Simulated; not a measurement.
**Simulated STM of Nb(110)-(2x1) missing row**

What would an STM show on Nb(110)-(2x1) missing row at several biases?

Method: plane-wave DFT, PBE, built-in PAW, in the first sound run; inputs show where later runs differ.

## Step 1: The structure

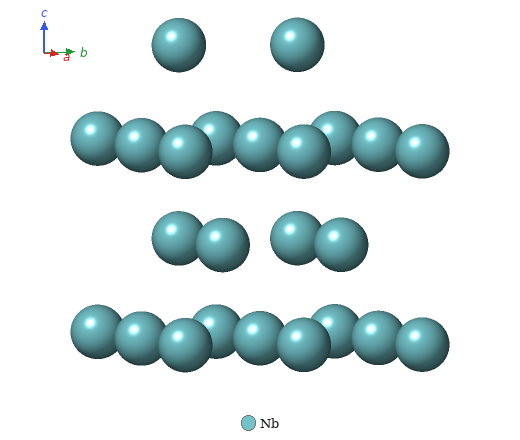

Start, viewed from the side, with the c axis up; niobium teal. 1×2×1 cells are drawn. Some periodic images of atoms are drawn too.

The cell holds 7 atoms: 7 Nb. Cell: a = 5.716 Å, b = 2.858 Å, c = 24.000 Å, α = 90.0°, β = 90.0°, γ = 70.5°. Vacuum lies along c.

## Step 2: Relaxing the slab

The structure is relaxed first, because levels and dipoles at a surface follow the positions of the outer atoms.

File input.yaml:

```yaml
crystal:
  lattice:
    - [5.715767665, 0.0, 0.0]
    - [0.9526279442, 2.6944387171, 0.0]
    - [0.0, 0.0, 24.0003571337]
  atoms:
    - { symbol: Nb, position: [0.0, 0.0, 0.3541613965] }
    - { symbol: Nb, position: [0.5, 0.0, 0.3541613965] }
    - { symbol: Nb, position: [0.25, 0.5, 0.4513871322] }
    - { symbol: Nb, position: [0.75, 0.5, 0.4513871322] }
    - { symbol: Nb, position: [0.0, 0.0, 0.5486128678] }
    - { symbol: Nb, position: [0.5, 0.0, 0.5486128678] }
    - { symbol: Nb, position: [0.25, 0.5, 0.6458386035] }
kpoints:
  mp_grid: { grid: [5, 10, 1] }
hamiltonian:
  xc: pbe
scf:
  occupations: { method: fermi_dirac, width: 0.1 }
  convergence: { dr2_threshold: 1.0e-08 }
efield:
  axis: 3
  dipole_correction: true
  ramp_position: 0.97
  ramp_width: 0.06
relax:
  f_tol: 0.015
  max_steps: 90
  constraints: [{ sites: [0, 1, 2, 3] }]
output:
  write_potential: true
  write_density: true
  volumetric_format: npy
```

Command:

```bash
$ dft run input.yaml --threads 2 --pin off --max-ram 3072MiB --backend cpu --events-out ev --progress --plain --runs-dir out
```

Numbers of over 12 decimals in the logs are rounded to 6 here.

The program printed:

```text
Engine: dft, x86_64-unknown-linux-gnu
Pseudopotentials: kind: paw
Pseudopotential: Nb, paw, valence charge 13, recommended cutoff 420 eV (normal), Nb.paw
Functional definition: PBE
  parameter kappa = 0.804
  parameter beta = 0.066725
  exchange = pbe_x(kappa = kappa, mu = beta*pi^2/3)
  correlation = pbe_c(beta = beta)
Crystal: 7 atoms, lattice volume = 369.624 Å³
Basis set: ecut = 420 eV, 7213 PW (Γ), exchange–correlation on 80×40×324 points (8 copies of the dense FFT grid, shifted against one another)
Bands: 55, of which v1, the nominal top of the filled ones, is band 46 counted from 1 (45 counted from 0)
Symmetry: 2 space group operations
Space group: P2 (ITA 3), of the structure as read, at distance tolerance 7.2e-5 Å
k-points: 26 of 50
Non-local potential: Nb, projectors of the file, l = 0: 3, l = 1: 2, l = 2: 2, l = 3: 1
PAW form: soft (Blöchl's): semilocal exchange-correlation on the pseudo side does not see the compensation charge
PAW one-centre angular grid: Nb, 590 points (default); XC on 64 Gauss nodes
Initial density: superposition of atomic densities (neutral atoms: chi_scale 0, normalization atom), corrected by the library's trained network
Initial wavefunctions: pseudopotential atomic-orbital guess
Functional: x = pbe(κ = 0.804, μ = 0.219515), c = pbe(β = 0.066725)
SCF iter   1: F=—  HF=-31860.814493 eV  |F-HF|=—  |Δ(HF+E_count)|=         —  Δρ=6.44e-3  dr2=3.35e0  ethr=1.77e-3  p=0.112 e·Å  D=5.49e-2 V/Å  ΔV_dip=-1.32 eV  dr2_dipole=1.29e0  V_vac-E_F(+/−)=3.53/4.85 eV  ⟨swp⟩=9.4  Hψ=6853  notcnv=0
efield: sawtooth ramp at fractional position 0.9700 (set: `efield.ramp_position`, or a place that a band, a saddle search or an elastic batch's reference lends), width 0.0600; the density the first Hamiltonian is built on has a dipole p = 0.112 e·Å; the dipole correction subtracts the counter field D = 5.49e-2 V/Å, which shifts the + side's vacuum level by -1.32 eV against the − side's; the planar-averaged density in the ramp window peaks in size at 2.6e-5 e/Å³
preconditioner: auto → LDOS  [metal: Δε(μ)=0.019 eV  Ē_g=2.939 eV  σ=0.100 eV  W_gap=0.05  n_scr=42 (ndim 8)  ℏωp=11.4 eV  f_vac=0.555  D(μ)=10.16/eV (n_scr^D=46)  β→1.0]
SCF iter   2: F=—  HF=-31860.744163 eV  |F-HF|=—  |Δ(HF+E_count)|=   7.03e-2  Δρ=2.04e-3  dr2=3.35e-2  ethr=1.77e-3  p=0.077 e·Å  D=3.76e-2 V/Å  ΔV_dip=-0.90 eV  dr2_dipole=1.73e-3  V_vac-E_F(+/−)=3.63/4.53 eV  ⟨swp⟩=1.8  Hψ=1718  notcnv=0
SCF iter   3: F=—  HF=-31860.745860 eV  |F-HF|=—  |Δ(HF+E_count)|=   1.70e-3  Δρ=9.85e-4  dr2=1.66e-2  ethr=3.68e-5  p=0.084 e·Å  D=4.12e-2 V/Å  ΔV_dip=-0.99 eV  dr2_dipole=5.55e-3  V_vac-E_F(+/−)=3.56/4.55 eV  ⟨swp⟩=2.1  Hψ=2603  notcnv=0
SCF iter   4: F=—  HF=-31860.744141 eV  |F-HF|=—  |Δ(HF+E_count)|=   1.72e-3  Δρ=2.46e-4  dr2=7.87e-4  ethr=1.82e-5  p=0.082 e·Å  D=3.99e-2 V/Å  ΔV_dip=-0.96 eV  dr2_dipole=3.16e-4  V_vac-E_F(+/−)=3.58/4.54 eV  ⟨swp⟩=2.0  Hψ=1857  notcnv=0
SCF iter   5: F=—  HF=-31860.744122 eV  |F-HF|=—  |Δ(HF+E_count)|=   1.86e-5  Δρ=6.93e-5  dr2=8.97e-5  ethr=8.65e-7  p=0.081 e·Å  D=3.96e-2 V/Å  ΔV_dip=-0.95 eV  dr2_dipole=3.37e-5  V_vac-E_F(+/−)=3.58/4.53 eV  ⟨swp⟩=2.0  Hψ=1966  notcnv=0
SCF iter   6: F=—  HF=-31860.744148 eV  |F-HF|=—  |Δ(HF+E_count)|=   2.56e-5  Δρ=2.39e-5  dr2=5.22e-6  ethr=9.86e-8  p=0.081 e·Å  D=3.94e-2 V/Å  ΔV_dip=-0.95 eV  dr2_dipole=1.15e-6  V_vac-E_F(+/−)=3.59/4.53 eV  ⟨swp⟩=2.0  Hψ=1886  notcnv=0
SCF iter   7: F=—  HF=-31860.744189 eV  |F-HF|=—  |Δ(HF+E_count)|=   4.13e-5  Δρ=8.24e-6  dr2=6.12e-7  ethr=5.73e-9  p=0.080 e·Å  D=3.94e-2 V/Å  ΔV_dip=-0.95 eV  dr2_dipole=1.20e-9  V_vac-E_F(+/−)=3.59/4.53 eV  ⟨swp⟩=3.0  Hψ=3013  notcnv=0
SCF iter   8: F=—  HF=-31860.744189 eV  |F-HF|=—  |Δ(HF+E_count)|=   2.27e-7  Δρ=2.81e-6  dr2=1.10e-7  ethr=6.73e-10  p=0.080 e·Å  D=3.93e-2 V/Å  ΔV_dip=-0.94 eV  dr2_dipole=1.68e-8  V_vac-E_F(+/−)=3.59/4.53 eV  ⟨swp⟩=2.3  Hψ=2208  notcnv=0
SCF iter   9: F=—  HF=-31860.744190 eV  |F-HF|=—  |Δ(HF+E_count)|=   6.37e-8  Δρ=1.05e-6  dr2=1.25e-8  ethr=1.21e-10  p=0.080 e·Å  D=3.93e-2 V/Å  ΔV_dip=-0.94 eV  dr2_dipole=1.40e-13  V_vac-E_F(+/−)=3.59/4.53 eV  ⟨swp⟩=2.4  Hψ=1941  notcnv=0
SCF iter  10: F=-31860.744190 eV  HF=-31860.744190 eV  |F-HF|=4.98e-10  |Δ(HF+E_count)|=   8.31e-9  Δρ=3.73e-7  dr2=1.59e-9  ethr=1.10e-11  p=0.080 e·Å  D=3.93e-2 V/Å  ΔV_dip=-0.94 eV  dr2_dipole=6.11e-11  V_vac-E_F(+/−)=3.59/4.53 eV  ⟨swp⟩=9.4  Hψ=9569  notcnv=0
SCF 1 converged in 10 iterations: F = -31860.744190 eV  dr2 = 1.59e-9
  greatest PAW one-centre occupation: 0.998 electrons in one spin orbital (limit 2), on the Nb atom at site 3 (counted from 0), in its partial waves of l = 0
relax step   1: F+E_penalty+E_count = -31860.74418953 eV  Δ(F+E_penalty+E_count) = +0.000e0 eV  max|allowed force component| = 1.668e0 eV/Å  Δτ_max = 0.0000 Å  (10 SCF iters, accepted)
Initial density: handed on by an earlier stage of this run
Initial wavefunctions: those handed on with the density
iter 1 solved again at ethr=1.79e-3 eV; its pass at ethr=3.10e-3 eV (dr2=1.63e0 eV) is discarded
SCF iter   1: F=—  HF=-31861.133233 eV  |F-HF|=—  |Δ(HF+E_count)|=         —  Δρ=1.00e-2  dr2=2.06e0  ethr=1.79e-3  p=0.080 e·Å  D=3.93e-2 V/Å  ΔV_dip=-0.94 eV  dr2_dipole=4.04e-1  V_vac-E_F(+/−)=3.62/4.57 eV  ⟨swp⟩=1.2  Hψ=4848  notcnv=0
efield: sawtooth ramp at fractional position 0.9700 (set: `efield.ramp_position`, or a place that a band, a saddle search or an elastic batch's reference lends), width 0.0600; the density the first Hamiltonian is built on has a dipole p = 0.080 e·Å; the dipole correction subtracts the counter field D = 3.93e-2 V/Å, which shifts the + side's vacuum level by -0.94 eV against the − side's; the planar-averaged density in the ramp window peaks in size at 1.3e-6 e/Å³
preconditioner: auto → LDOS  [metal: Δε(μ)=0.010 eV  Ē_g=3.005 eV  σ=0.100 eV  W_gap=0.03  n_scr=42 (ndim 8)  ℏωp=11.4 eV  f_vac=0.559  D(μ)=9.93/eV (n_scr^D=46)  β→1.0]
SCF iter   2: F=—  HF=-31861.052047 eV  |F-HF|=—  |Δ(HF+E_count)|=   8.12e-2  Δρ=4.07e-3  dr2=1.44e-1  ethr=1.79e-3  p=0.084 e·Å  D=4.12e-2 V/Å  ΔV_dip=-0.99 eV  dr2_dipole=9.14e-3  V_vac-E_F(+/−)=3.56/4.54 eV  ⟨swp⟩=2.7  Hψ=2118  notcnv=0
SCF iter   3: F=—  HF=-31861.045174 eV  |F-HF|=—  |Δ(HF+E_count)|=   6.87e-3  Δρ=2.37e-3  dr2=7.43e-2  ethr=1.59e-4  p=0.073 e·Å  D=3.55e-2 V/Å  ΔV_dip=-0.85 eV  dr2_dipole=8.22e-5  V_vac-E_F(+/−)=3.69/4.55 eV  ⟨swp⟩=3.1  Hψ=3068  notcnv=0
[...]
SCF iter   6: F=—  HF=-31861.031997 eV  |F-HF|=—  |Δ(HF+E_count)|=   5.05e-6  Δρ=3.41e-5  dr2=1.75e-5  ethr=1.80e-7  p=0.073 e·Å  D=3.57e-2 V/Å  ΔV_dip=-0.86 eV  dr2_dipole=1.26e-6  V_vac-E_F(+/−)=3.69/4.55 eV  ⟨swp⟩=2.2  Hψ=2196  notcnv=0
SCF iter   7: F=—  HF=-31861.031994 eV  |F-HF|=—  |Δ(HF+E_count)|=   2.75e-6  Δρ=1.63e-5  dr2=2.51e-6  ethr=1.93e-8  p=0.072 e·Å  D=3.54e-2 V/Å  ΔV_dip=-0.85 eV  dr2_dipole=5.33e-8  V_vac-E_F(+/−)=3.70/4.55 eV  ⟨swp⟩=2.5  Hψ=2115  notcnv=0
SCF iter   8: F=—  HF=-31861.032034 eV  |F-HF|=—  |Δ(HF+E_count)|=   4.02e-5  Δρ=6.09e-6  dr2=3.93e-7  ethr=2.75e-9  p=0.072 e·Å  D=3.54e-2 V/Å  ΔV_dip=-0.85 eV  dr2_dipole=1.19e-10  V_vac-E_F(+/−)=3.70/4.55 eV  ⟨swp⟩=2.7  Hψ=2608  notcnv=0
SCF iter   9: F=—  HF=-31861.032034 eV  |F-HF|=—  |Δ(HF+E_count)|=   1.04e-7  Δρ=1.92e-6  dr2=1.70e-8  ethr=4.31e-10  p=0.072 e·Å  D=3.53e-2 V/Å  ΔV_dip=-0.85 eV  dr2_dipole=1.24e-9  V_vac-E_F(+/−)=3.70/4.55 eV  ⟨swp⟩=3.1  Hψ=2885  notcnv=0
SCF iter  10: F=-31861.032034 eV  HF=-31861.032034 eV  |F-HF|=7.60e-9  |Δ(HF+E_count)|=   6.23e-8  Δρ=7.01e-7  dr2=3.89e-9  ethr=1.10e-11  p=0.072 e·Å  D=3.53e-2 V/Å  ΔV_dip=-0.85 eV  dr2_dipole=4.71e-10  V_vac-E_F(+/−)=3.70/4.55 eV  ⟨swp⟩=10.0  Hψ=10169  notcnv=0
SCF 3 converged in 10 iterations: F = -31861.032034 eV  dr2 = 3.89e-9
relax step   3: F+E_penalty+E_count = -31861.03203447 eV  Δ(F+E_penalty+E_count) = +3.215e-4 eV  max|allowed force component| = 1.803e-1 eV/Å  Δτ_max = 0.1589 Å  (10 SCF iters, rejected (line search))
[...]
relax step   4: F+E_penalty+E_count = -31861.04820208 eV  Δ(F+E_penalty+E_count) = -1.585e-2 eV  max|allowed force component| = 8.090e-2 eV/Å  Δτ_max = 0.0795 Å  (9 SCF iters, accepted)
SCF iter   1: F=—  HF=-31861.049003 eV  |F-HF|=—  |Δ(HF+E_count)|=         —  Δρ=5.89e-4  dr2=7.43e-3  ethr=1.70e-4  p=0.072 e·Å  D=3.52e-2 V/Å  ΔV_dip=-0.84 eV  dr2_dipole=1.20e-3  V_vac-E_F(+/−)=3.70/4.54 eV  ⟨swp⟩=1.8  Hψ=1971  notcnv=0
efield: sawtooth ramp at fractional position 0.9700 (set: `efield.ramp_position`, or a place that a band, a saddle search or an elastic batch's reference lends), width 0.0600; the density the first Hamiltonian is built on has a dipole p = 0.072 e·Å; the dipole correction subtracts the counter field D = 3.52e-2 V/Å, which shifts the + side's vacuum level by -0.84 eV against the − side's; the planar-averaged density in the ramp window peaks in size at 1.1e-6 e/Å³
preconditioner: auto → LDOS  [metal: Δε(μ)=0.010 eV  Ē_g=3.025 eV  σ=0.100 eV  W_gap=0.02  n_scr=42 (ndim 8)  ℏωp=11.4 eV  f_vac=0.562  D(μ)=9.86/eV (n_scr^D=46)  β→1.0]
SCF iter   2: F=—  HF=-31861.048736 eV  |F-HF|=—  |Δ(HF+E_count)|=   2.67e-4  Δρ=2.35e-4  dr2=6.31e-4  ethr=8.16e-6  p=0.073 e·Å  D=3.55e-2 V/Å  ΔV_dip=-0.85 eV  dr2_dipole=7.16e-6  V_vac-E_F(+/−)=3.69/4.54 eV  ⟨swp⟩=2.0  Hψ=1934  notcnv=0
SCF iter   3: F=—  HF=-31861.048742 eV  |F-HF|=—  |Δ(HF+E_count)|=   5.74e-6  Δρ=1.22e-4  dr2=2.46e-4  ethr=6.93e-7  p=0.072 e·Å  D=3.53e-2 V/Å  ΔV_dip=-0.85 eV  dr2_dipole=3.14e-5  V_vac-E_F(+/−)=3.69/4.54 eV  ⟨swp⟩=3.3  Hψ=2664  notcnv=0
SCF iter   4: F=—  HF=-31861.048716 eV  |F-HF|=—  |Δ(HF+E_count)|=   2.54e-5  Δρ=4.21e-5  dr2=3.06e-5  ethr=2.70e-7  p=0.072 e·Å  D=3.54e-2 V/Å  ΔV_dip=-0.85 eV  dr2_dipole=2.30e-6  V_vac-E_F(+/−)=3.69/4.54 eV  ⟨swp⟩=2.2  Hψ=1955  notcnv=0
SCF iter   5: F=—  HF=-31861.048746 eV  |F-HF|=—  |Δ(HF+E_count)|=   2.94e-5  Δρ=1.02e-5  dr2=2.18e-6  ethr=3.36e-8  p=0.072 e·Å  D=3.54e-2 V/Å  ΔV_dip=-0.85 eV  dr2_dipole=3.66e-7  V_vac-E_F(+/−)=3.69/4.54 eV  ⟨swp⟩=2.3  Hψ=2160  notcnv=0
SCF iter   6: F=—  HF=-31861.048790 eV  |F-HF|=—  |Δ(HF+E_count)|=   4.38e-5  Δρ=2.56e-6  dr2=8.69e-8  ethr=2.40e-9  p=0.072 e·Å  D=3.54e-2 V/Å  ΔV_dip=-0.85 eV  dr2_dipole=6.42e-11  V_vac-E_F(+/−)=3.69/4.54 eV  ⟨swp⟩=2.0  Hψ=1876  notcnv=0
SCF iter   7: F=-31861.048790 eV  HF=-31861.048790 eV  |F-HF|=6.22e-10  |Δ(HF+E_count)|=   2.98e-8  Δρ=8.12e-7  dr2=6.35e-9  ethr=1.10e-11  p=0.072 e·Å  D=3.53e-2 V/Å  ΔV_dip=-0.85 eV  dr2_dipole=1.40e-9  V_vac-E_F(+/−)=3.69/4.54 eV  ⟨swp⟩=10.3  Hψ=10650  notcnv=0
SCF 5 converged in 7 iterations: F = -31861.048790 eV  dr2 = 6.35e-9
relax step   5: F+E_penalty+E_count = -31861.04878954 eV  Δ(F+E_penalty+E_count) = -5.875e-4 eV  max|allowed force component| = 9.133e-3 eV/Å  Δτ_max = 0.0085 Å  (7 SCF iters, accepted)
NSCF: frozen V_eff on 26 k-points
the band table was solved once a step of the walk had ended and its energy, with any forces and stress, was formed, with the checks that follow a solve (6727 applications of the Hamiltonian). They found nothing against the state; the energy, forces and stress were not computed again (output.eigenvalues in the input reference)
WARN: The output density's exchange-correlation potential varies sharply where the density is thin. Do not read a vacuum level from v_tot or v_xc, or from such a field of the output density. On a cell that repeats whose density bears no net charge and no dipole along the vacuum's axis use v_es (v_loc + v_h of the components); under efield.dipole_correction with no amplitude use v_es + v_field, which holds any externa [...]
SCF converged after 7 iterations
Free energy (F): -31861.048790 eV
Harris-Foulkes:  -31861.048790 eV  (|F-HF|=6.22e-10)
Internal energy: -31860.725614 eV  (E = F + TS)
E sigma→0 (E₀):  -31860.887202 eV
Entropy (-TS):   -0.323175 eV (-46.168 meV/atom)
Fermi energy:    3.527923 eV
Dipole field:    D = 0.035306 V/Å  (p = 0.072118 e·Å, saw-weighted, corrected)
Work function:   Φ+ = 3.6936 eV   Φ− = 4.5409 eV
Levels:          The Fermi level and band energies are counted from a zero that moves with the ramp; work functions are not
--- Per-component energies (eV) ---
  E_band       = -1779.411220
  E_kinetic    = 2755.578796
  E_local      = -89510.948653  (includes V_loc(G=0)·N_el)
  E_nonlocal   = 844.985276
  E_hartree    = 43183.175069
  E_xc         = -1222.342395
  E_vxc        = -1481.921228  (∫ρ·V_xc dr)
  E_paw        = -21515.084000  (= ΣΔE_a)
  E_vpaw       = -755.177052  (= ΣTr[D̂ρ^β])
  E_aug_tail   = 0.000046  (compensation charges beyond the density's cutoff)
  E_efield     = 0.001273  (sawtooth field / dipole correction)
  E_vefield    = 1.716291  (∫n·V_field dr)
  E_ewald      = 33603.908973
  E_smearing   = -0.323175  (= −TS)
  E_closure    = -0.000000  (closes the sum)
  Σ components = -31861.048790   (vs F -31861.048790, Δ=0.00e0)
--- Forces (eV/Å), atoms counted from 1 ---
  atom   1  Nb    -0.00706834    -0.11167553     0.34204964
  atom   2  Nb     0.00706834     0.11167553     0.34204964
  atom   3  Nb     0.00000000    -0.00000000    -0.67265682
  atom   4  Nb     0.00000000    -0.00000000    -0.01495086
  atom   5  Nb    -0.00913317    -0.00421802     0.00156110
  atom   6  Nb     0.00913317     0.00421802     0.00156110
  atom   7  Nb     0.00000000     0.00000000     0.00034985
  max |Σ_I F_I| component: 3.64e-5 eV/Å
--- Band table (eV; the first three rows and the last of 26) ---
  k-point 0: bands = [... 42 lower, 3.1216, 3.3395, 3.4546, 3.7549, 3.8811, 4.4739, 4.5917, 4.9792, ... 5 higher]
  k-point 1: bands = [... 42 lower, 3.0264, 3.2782, 3.3893, 3.5827, 3.7995, 4.0434, 4.3208, 4.6424, ... 5 higher]
  k-point 2: bands = [... 42 lower, 2.9556, 3.1059, 3.1564, 3.3055, 3.4113, 3.5736, 4.0071, 4.1938, ... 5 higher]
  k-point 25: bands = [... 42 lower, 2.7226, 2.9474, 3.0391, 3.1432, 3.2501, 3.4407, 3.6344, 4.4575, ... 5 higher]
--- Relaxed structure (5 steps of the walk, 4 accepted, 0 SCFs on fresh bases) ---
  F+E_penalty+E_count = -31861.04878954 eV   max|allowed force component| = 9.133e-3 eV/Å
  atoms:
    - { symbol: Nb, position: [0.0, 0.0, 0.354161] }
    - { symbol: Nb, position: [0.5, 0.0, 0.354161] }
    - { symbol: Nb, position: [0.25, 0.500000, 0.451387] }
    - { symbol: Nb, position: [0.750000, 0.500000, 0.451387] }
    - { symbol: Nb, position: [0.00142952, 0.018305, 0.549605] }
    - { symbol: Nb, position: [0.498570, -0.018305, 0.549605] }
    - { symbol: Nb, position: [0.25, 0.500000, 0.634117] }
```

Run time: 51 s. Hardware: 2 threads of Intel Xeon 6975P-C (Granite Rapids), shared host; peak memory 0.83 GiB; 1.7 min of CPU time.

The steps of the relaxation:

| step | energy less that of the first step (eV) | largest force component (eV/Å) |
| --- | --- | --- |
| 1 | 0.0000 | 1.6683 |
| 2 | -0.2882 | 0.2543 |
| 3 | -0.2878 | 0.1803 |
| 4 | -0.3040 | 0.0809 |
| 5 | -0.3046 | 0.0091 |

Relaxation step 3 was tried and not accepted.

The run keeps the 2 symmetry operations that it works with, so distortions that break them were not tested.

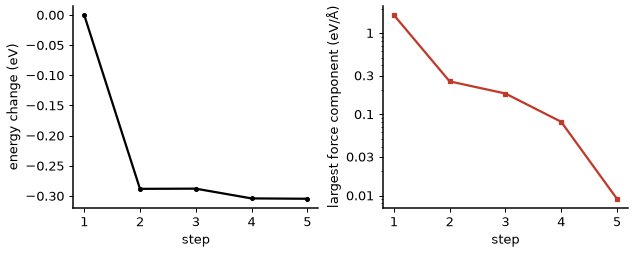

Energy and largest force along the relaxation.

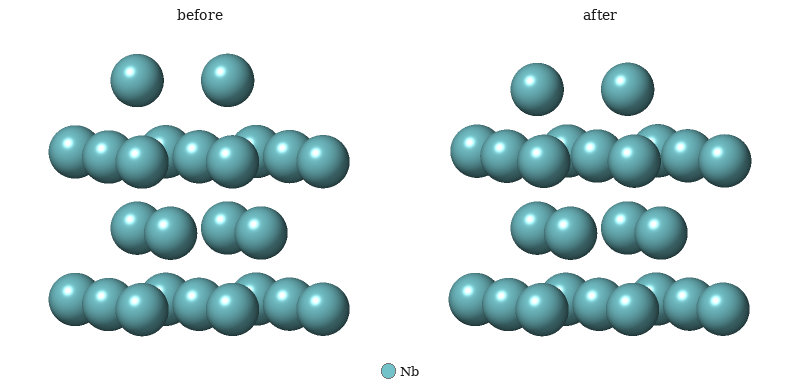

The structure before and after the relaxation, drawn at the same scale.

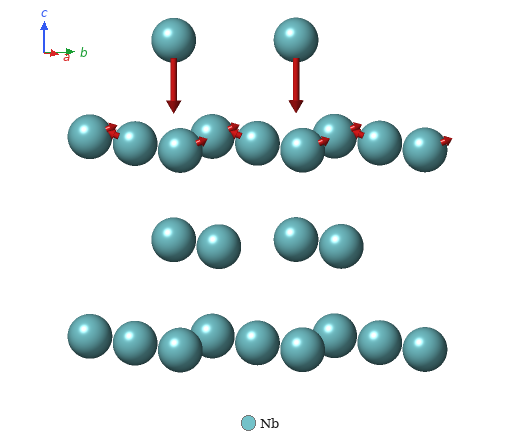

Displacements in the relaxation, exaggerated; the longest in the cell stands for 0.28 Å. 1×2×1 cells are drawn. Some periodic images of atoms are drawn too.

The atoms that moved most (Å):

| atom | dx | dy | dz | length |
| --- | --- | --- | --- | --- |
| Nb7 | 0.000 | 0.000 | -0.281 | 0.281 |
| Nb5 | 0.026 | 0.049 | 0.024 | 0.060 |
| Nb6 | -0.026 | -0.049 | 0.024 | 0.060 |

Numbers from this step:

```yaml
energy_at_zero_smearing: -31860.8872 eV
work_function_upper_face: 3.694 eV
work_function_lower_face: 4.541 eV
dipole_along_the_normal: 0.07212 e·Å
step_between_the_vacuum_levels: -0.8473 eV
```

The relaxation took 5 steps and lowered the energy by 0.30 eV; the largest force on the free atoms ends at 0.0091 eV/Å.

The work function of the upper face is 3.69 eV.

[end of part 1 of 3]

[Logs are printed without paths, hosts, clocks, repeated set-up lines and the standing remarks that a program may print on its own settings, such as how far it seeks lower states.]

[Hosts, paths, dates, database ids (printed as entryN), source tags and the programs' standing remarks are cut or masked in the printed files.]
